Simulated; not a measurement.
# Calculations on BH3ClF

### Relaxation

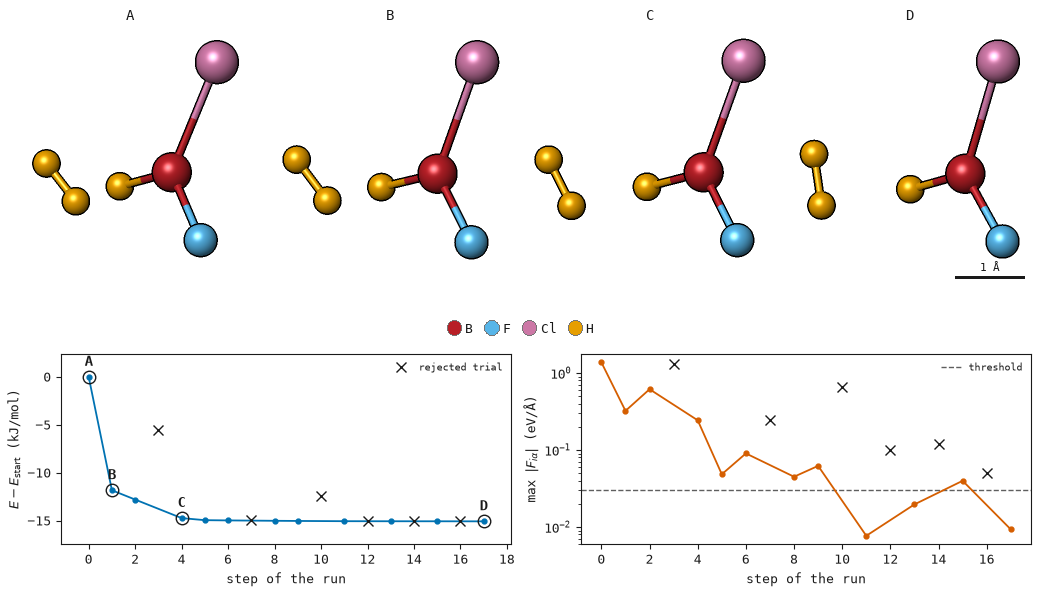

Frames of a relaxation of BH$_{3}$ClF, marked on the history of the run. Style: ball-and-stick. Shown from a free direction.

The run was meant to prepare an end point of a later path (reaction) calculation, from a guessed geometry; whether the relaxed structure still is that end point isn't judged here.

Theory: RKS PBE0-D4/def2-SVP.

Input
```yaml
crystal:
  periodic: [false, false, false]
  atoms:
    - { symbol: B, position_ang: [0.039603, -0.252856, 0.029483] }
    - { symbol: F, position_ang: [0.0596, -0.519916, 1.319382] }
    - { symbol: Cl, position_ang: [1.524648, -0.403962, -0.891254] }
    - { symbol: H, position_ang: [-0.993762, 0.004948, -0.526725] }
    - { symbol: H, position_ang: [0.291323, 2.030648, 0.712269] }
    - { symbol: H, position_ang: [0.227088, 1.604738, 1.286045] }
basis:
  gaussian: { orbitals: def2-SVP }
hamiltonian:
  xc: pbe0
  dispersion: d4
relax:
  f_tol: 0.03
  max_steps: 50
```

Command:
```bash
dft run input.yaml --threads 1 --pin off --max-ram 2048MiB --backend cpu --events-out ev --progress --plain --runs-dir out
```

> Describe the path.

The energy falls by 15.1 kJ/mol in 11 accepted moves (17 points after the start). Largest force component: 1.4 eV/Å at the start, 0.0093 eV/Å at the end. The line search rejected the trial steps at points 3, 7, 10, 12, 14, 16 of the run, counted from 0. The forces were under the threshold at step 11 (counted from 0), but the run went on from there. The largest move after the best rigid fit is that of H6, 0.57 Å. Largest moves by element: H 0.57 Å, F 0.41 Å, B 0.26 Å, Cl 0.05 Å. Near-neighbour distances that change, for instance: H5–H6 0.717 → 0.761 Å, B1–Cl3 1.754 → 1.746 Å, B1–F2 1.317 → 1.312 Å. From step 0 to 1: F2 moves most (0.20 Å), energy −11.8 kJ/mol. From step 1 to 4: H6 moves most (0.29 Å), energy −2.90 kJ/mol. From step 4 to 17: H6 moves most (0.15 Å), energy −0.34 kJ/mol.

### Relaxation

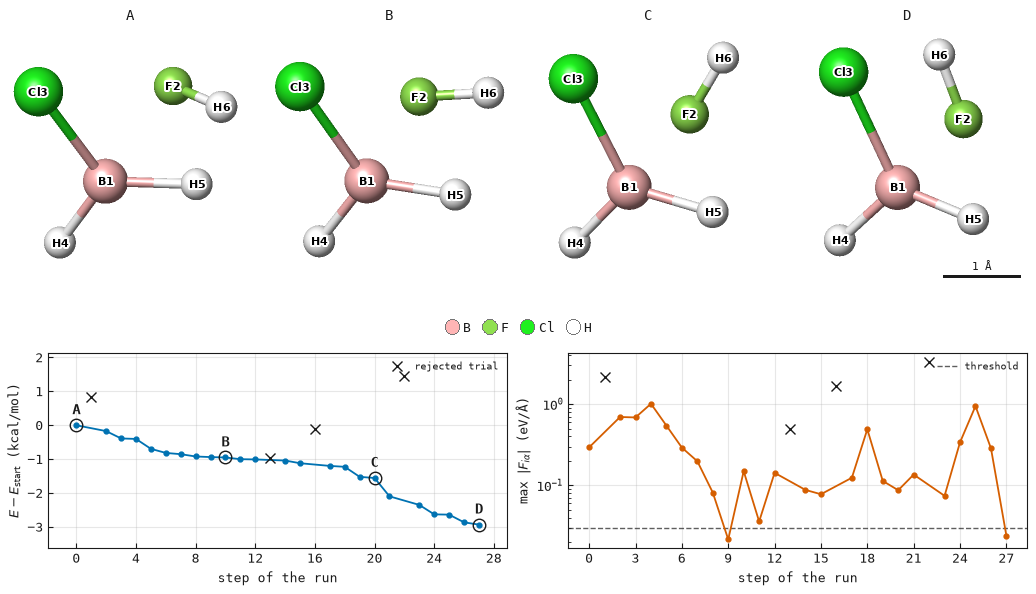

Frames of a relaxation of BH₃ClF, marked on the history of the run. The picture is a ball-and-stick view, seen from a free direction.

The run was meant to prepare an end point of a later path (reaction) calculation, from a guessed geometry; whether the relaxed structure still is that end point isn't judged here.

These are results of an electronic-structure code, RKS PBE0-D4/def2-SVP, not measurements.

Input file:
```yaml
crystal:
  periodic: [false, false, false]
  atoms:
    - { symbol: B, position_ang: [0.10371, 0.442131, -0.413735] }
    - { symbol: F, position_ang: [0.057242, -0.013254, 2.063136] }
    - { symbol: Cl, position_ang: [1.590108, -0.247873, -0.998174] }
    - { symbol: H, position_ang: [-0.93708, -0.121373, -0.616128] }
    - { symbol: H, position_ang: [0.160876, 1.53447, 0.078186] }
    - { symbol: H, position_ang: [0.173644, 0.869499, 1.815915] }
basis:
  gaussian: { orbitals: def2-SVP }
hamiltonian:
  xc: pbe0
  dispersion: d4
relax:
  f_tol: 0.03
  max_steps: 50
output:
  orbitals: {}
```

Run as
```bash
dft run input.yaml --threads 1 --pin off --max-ram 2048MiB --backend cpu --events-out ev --progress --plain --runs-dir out
```

What happens along the run?

Answer. The atom that moves furthest after the best rigid fit is H6 (1.03 Å). By element the largest moves are H 1.03 Å, Cl 0.59 Å, F 0.59 Å, B 0.25 Å. Some distances before and after: B1–F2 2.519 → 1.949 Å, B1–Cl3 1.740 → 1.804 Å, F2–H6 0.924 → 0.937 Å. Among the angles between lasting bonds that change: Cl3–B1–H4 119.9° → 115.8°. The energy falls by 2.93 kcal/mol in 23 accepted moves (27 points after the start). The largest force component goes from 0.29 to 0.024 eV/Å. The line search rejected the trial steps at points 1, 13, 16, 22 of the run, counted from 0. The forces were under the threshold at step 9 (counted from 0), but the run went on from there. From step 0 to 10: F2 moves most (0.32 Å), energy −0.95 kcal/mol. From step 10 to 20: H6 moves most (0.53 Å), energy −0.61 kcal/mol. From step 20 to 27: H6 moves most (0.50 Å), energy −1.38 kcal/mol.

```
step  E − E(0), kcal/mol  largest force component, eV/Å      note
   0                0.00                         0.2938          
   1                0.85                         2.1625  rejected
   2               -0.17                         0.6939          
   3               -0.39                         0.6852          
   4               -0.40                         1.0100          
   5               -0.70                         0.5436          
   6               -0.82                         0.2916          
   7               -0.85                         0.1981          
   8               -0.92                         0.0816          
   9               -0.94                         0.0216          
  10               -0.95                         0.1493          
  11               -1.00                         0.0359          
  12               -1.01                         0.1427          
  13               -0.97                         0.4877  rejected
  14               -1.04                         0.0879          
  15               -1.12                         0.0778          
  16               -0.12                         1.6691  rejected
  17               -1.20                         0.1241          
  18               -1.23                         0.4898          
  19               -1.52                         0.1134          
  20               -1.56                         0.0872          
  21               -2.10                         0.1358          
  22                1.44                         3.3296  rejected
  23               -2.35                         0.0744          
  24               -2.63                         0.3390          
  25               -2.64                         0.9444          
  26               -2.86                         0.2866          
  27               -2.93                         0.0241
```

### Path

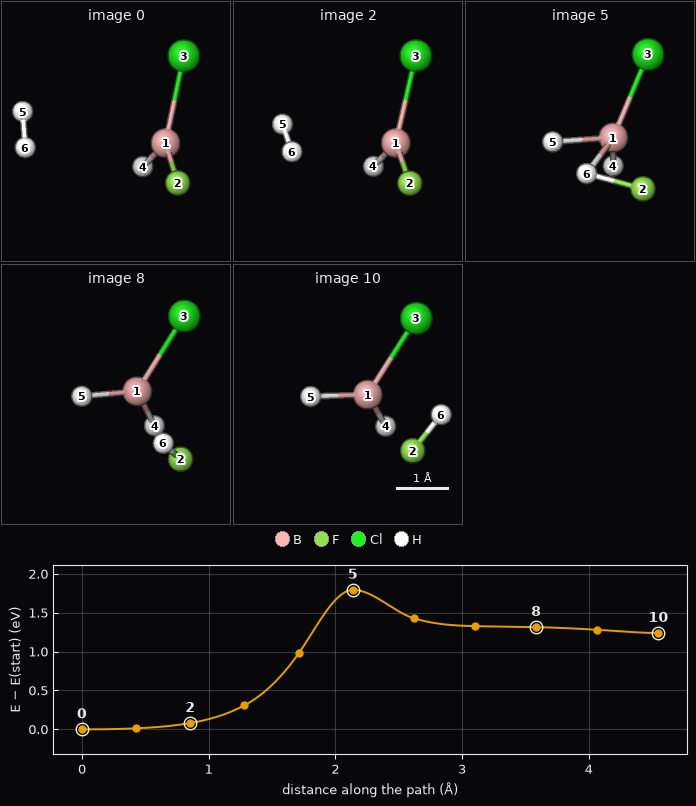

NEB run on BH₃ClF, made up at the start of BHClF and H₂. Images are numbered from 0 (start) to 10 (end). The picture is a ball-and-stick view, seen at a tilt.

Theory: RKS PBE0-D4/def2-SVP. Settings: 9 movable images; climbing image; force threshold 0.03 eV/Å; iteration limit 55; starting path through a guess of the saddle point.

### Read off the barrier and say what moves.

The highest point, image 5, lies 1.79 eV above the start and 0.56 eV above the end; the end is at +1.24 eV relative to the start. Breaking: B1–F2 (1.31 → 1.62 at the top → 1.95 Å), H5–H6 (0.76 → 1.08 at the top → 2.83 Å). Forming: B1–H5 (3.03 → 1.32 at the top → 1.20 Å), F2–H6 (3.07 → 1.14 at the top → 0.94 Å). The band converged in 37 iterations, with a climbing image at the top. At the top, the vibrational analysis gives one imaginary mode (1125i cm⁻¹), as a transition state must have.

Limits of the set-up: the start holds two separate molecules, 3.0 Å apart at their closest, whose relative position is a soft coordinate.

Wall times: PBE0-D4/def2-SVP vibrational analysis, 82 s; PBE0-D4/def2-SVP relaxation (2 runs, 6 atoms), 70 s to 2 min each; PBE0-D4/def2-SVP path search (6 atoms), 17 min. They ran on one thread of Intel Xeon at 2.5 GHz (Skylake/Cascade Lake). This isn't a like-for-like benchmark. The hosts were shared, and the program was a development build.
